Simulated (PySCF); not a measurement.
Excited-state calculation of CH11NO2Si3

CH11NO2Si3, computed with TDDFT PBE0/def2-SVPD, vertical, gas phase, core orbitals frozen in the response (PySCF 2.14.0).

The geometry comes from this level: GFN2-xTB.

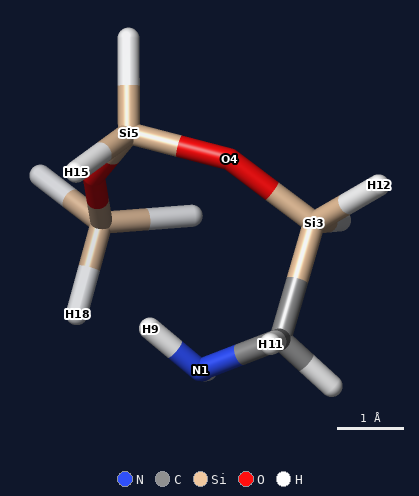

*The input geometry (stick view, seen at a tilt; atoms are numbered from 1 in the order of the input).*

Bond lengths as drawn: C–H 1.09 Å, C–N 1.46 Å, C–Si 1.92 Å, H–N 1.02 Å, H–Si 1.45 to 1.47 Å and O–Si 1.62 Å.

Results in brief

| quantity | value |
| --- | --- |
| outcome | converged |
| total energy | −1117.456303 hartree |
| HOMO | −6.64 eV |
| LUMO | −0.14 eV |
| dipole moment | 0.82 D |
| mean polarisability | 101.31 a.u. |
| lowest singlet excitation | 5.44 eV |
| hardware | 1 CPU thread, shared host |
| wall time | 56 s |
| peak memory | 1 GiB |

The input
```
{"job": {"kind": "uv", "xc": "PBE0", "basis": "def2-SVPD", "nstates": 6, "ntriplets": 2}, "charge": 0, "multiplicity": 1}
N     -1.408976     1.442023    -0.058148
C     -2.263873     0.315562    -0.440363
Si    -1.320685    -1.248675    -1.024569
O     -0.167911    -1.586821     0.069003
Si     1.096683    -1.196610     0.997778
O      1.919129     0.035130     0.349794
Si     2.365869     1.068039    -0.814989
H     -0.841031     1.731234    -0.848965
H     -0.768244     1.150268     0.673924
H     -2.942045     0.676575    -1.217303
H     -2.887397     0.087053     0.428898
H     -2.155816    -2.444943    -1.027472
H     -0.654115    -0.983016    -2.302740
H      1.953565    -2.369932     1.000130
H      0.596742    -0.704547     2.274181
H      3.821270     1.131245    -0.717839
H      1.924029     0.558089    -2.114687
H      1.724046     2.345643    -0.503050
```

The first line tells a small driver script what to run in PySCF; the rest is the geometry in Å.

Run as:
```bash
OMP_NUM_THREADS=1 python <driver script> task.json out
```

The program's output
```
coarse grid: 16016 points
cycle   1  E = -1117.1194722374  dE =  6.415e-01  |g| = 1.001e+00  |ddm| = 8.886e+00
cycle   2  E = -1116.7993533226  dE =  3.201e-01  |g| = 1.614e+00  |ddm| = 4.259e+00
cycle   3  E = -1117.3069306309  dE = -5.076e-01  |g| = 9.369e-02  |ddm| = 2.495e+00
cycle   4  E = -1117.3084418777  dE = -1.511e-03  |g| = 5.199e-02  |ddm| = 4.717e-01
cycle   5  E = -1117.3090858669  dE = -6.440e-04  |g| = 1.159e-02  |ddm| = 1.934e-01
cycle   6  E = -1117.3091168896  dE = -3.102e-05  |g| = 2.357e-03  |ddm| = 4.038e-02
cycle   7  E = -1117.3091180436  dE = -1.154e-06  |g| = 7.741e-04  |ddm| = 8.597e-03
final grid: 139488 points
cycle   8  E = -1117.4562825785  dE = -4.010e-05  |g| = 9.719e-03  |ddm| = 1.213e-01
cycle   9  E = -1117.4562589278  dE =  2.365e-05  |g| = 1.453e-02  |ddm| = 5.165e-02
cycle  10  E = -1117.4563027683  dE = -4.384e-05  |g| = 7.649e-04  |ddm| = 2.963e-02
cycle  11  E = -1117.4563028924  dE = -1.241e-07  |g| = 2.611e-04  |ddm| = 1.521e-03
cycle  12  E = -1117.4563029080  dE = -1.560e-08  |g| = 5.673e-05  |ddm| = 6.712e-04
cycle  13  E = -1117.4563029088  dE = -7.060e-10  |g| = 2.563e-05  |ddm| = 2.107e-04
```

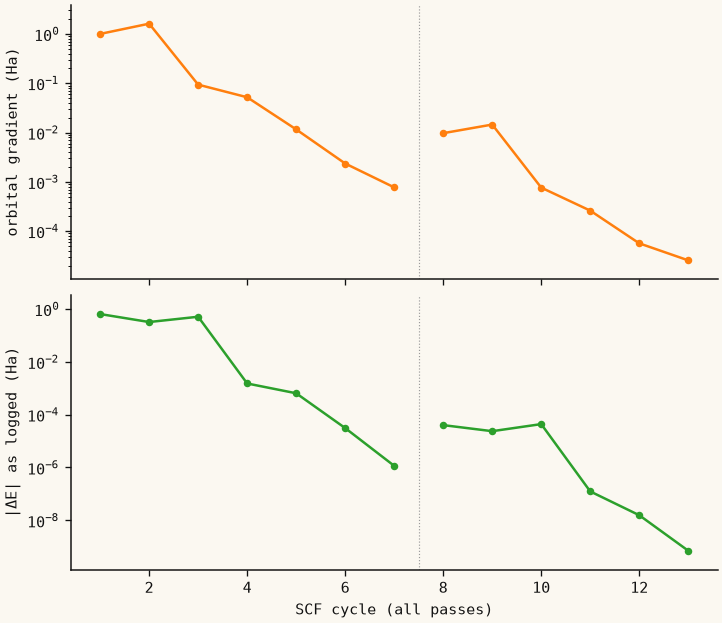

*Convergence of the self-consistent field: orbital gradient and size of the energy change against the SCF cycle. The dotted line marks the change from a coarse to the final integration grid.*

The first 7 cycles use a coarse grid, the final grid takes over at cycle 8, and the field converges after 13 cycles in all.

```
converged SCF energy = -1117.4563029088

Static polarisability (au): isotropic 101.313, principal 93.260 102.248 108.431

Singlet excitations
state   eV       nm        f      main configurations
  1   5.4360    228.1   0.02242   H->L 0.86
  2   6.0331    205.5   0.00909   H->L+1 0.81, H->L 0.11
  3   6.0423    205.2   0.00721   H->L+2 0.90
  4   6.3436    195.4   0.00187   H->L+3 0.80, H->L+4 0.12
  5   6.6674    186.0   0.01792   H->L+4 0.54, H->L+5 0.25
  6   6.7464    183.8   0.00802   H->L+5 0.45, H->L+4 0.23, H->L+6 0.17

Triplet excitations (Tamm-Dancoff, eV): 5.1710 5.8107
```

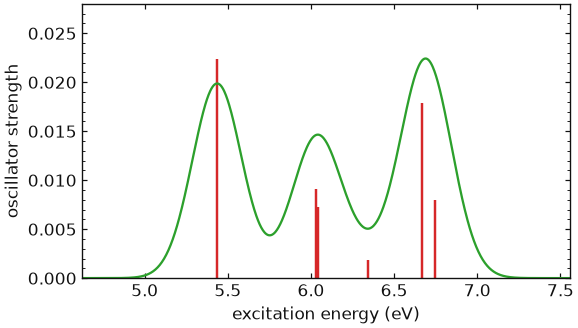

*Computed excitations as sticks (degenerate states added up, dark ones marked on the axis), with a Gaussian envelope of 0.35 eV full width at half maximum, scaled to the tallest.*

Of the 6 states the lowest lies at 5.44 eV (f = 0.022); the strongest line is at 5.44 eV, or 228 nm (f = 0.022).

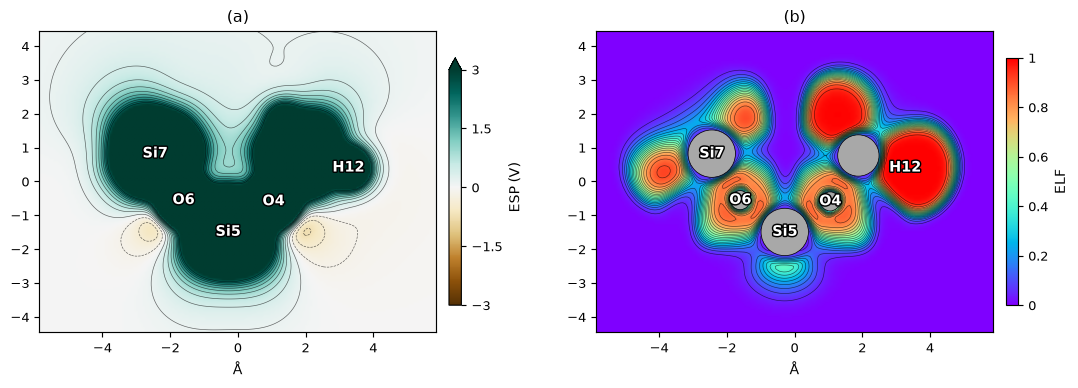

*(a) molecular electrostatic potential; (b) ELF on the plane of atoms O4, Si5 and O6. Grey discs, where drawn, cover atomic cores.*

The section cuts through O, Si and H sites. Si–O (1.62 Å): the ELF peaks at about 0.85 between the atoms, which marks a polar covalent bond.

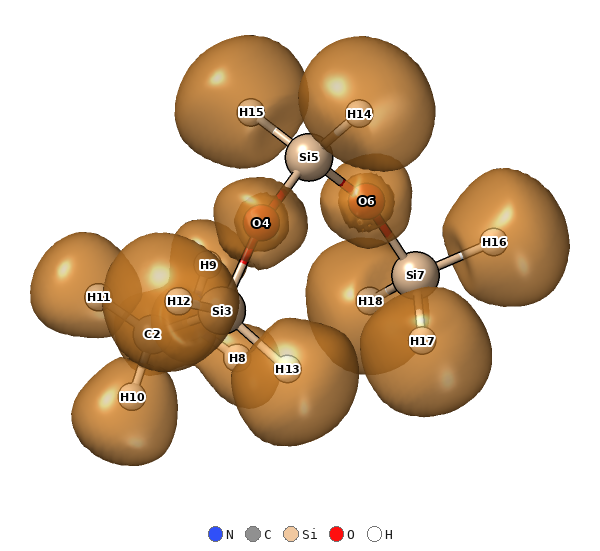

*Isosurface of the electron localisation function at 0.8 (orange), seen at an oblique angle. Only the valence region is drawn (cores and ρ < 0.01 e/Å³ removed).*

Values along the shortest contacts: C–N (1.46 Å): the ELF peaks at about 0.95 between the atoms (a shared electron pair).

Hardware used: one thread of Arm Neoverse V2. The machine was shared with other jobs.
